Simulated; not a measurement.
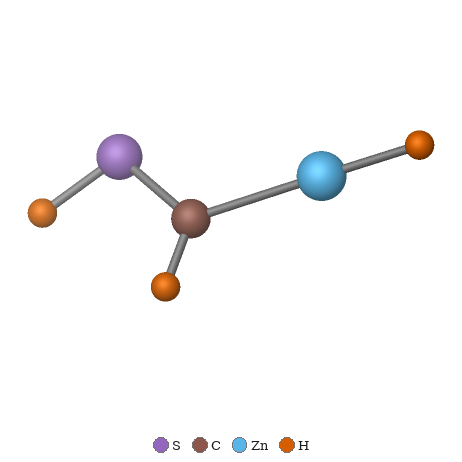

State: charge +1, singlet. Computed geometry: PBE0-D4/def2-TZVP optimisation. No frequency run is at hand to confirm it as a minimum. Level of theory: RKS PBE0-D4/def2-TZVPP.

Computed properties:

The species is CH₃SZn⁺ (`S[CH+][ZnH]`).
- HOMO energy (Kohn–Sham orbital): −13.43 eV
- LUMO energy (Kohn–Sham orbital): −9.05 eV
- HOMO–LUMO gap: 4.38 eV

The PBE0-D4/def2-TZVPP run behind this (6 atoms in its input) took 2.7 s of wall time on 2 threads of Intel Xeon 6975P-C. The host was shared, and the program was a development build.
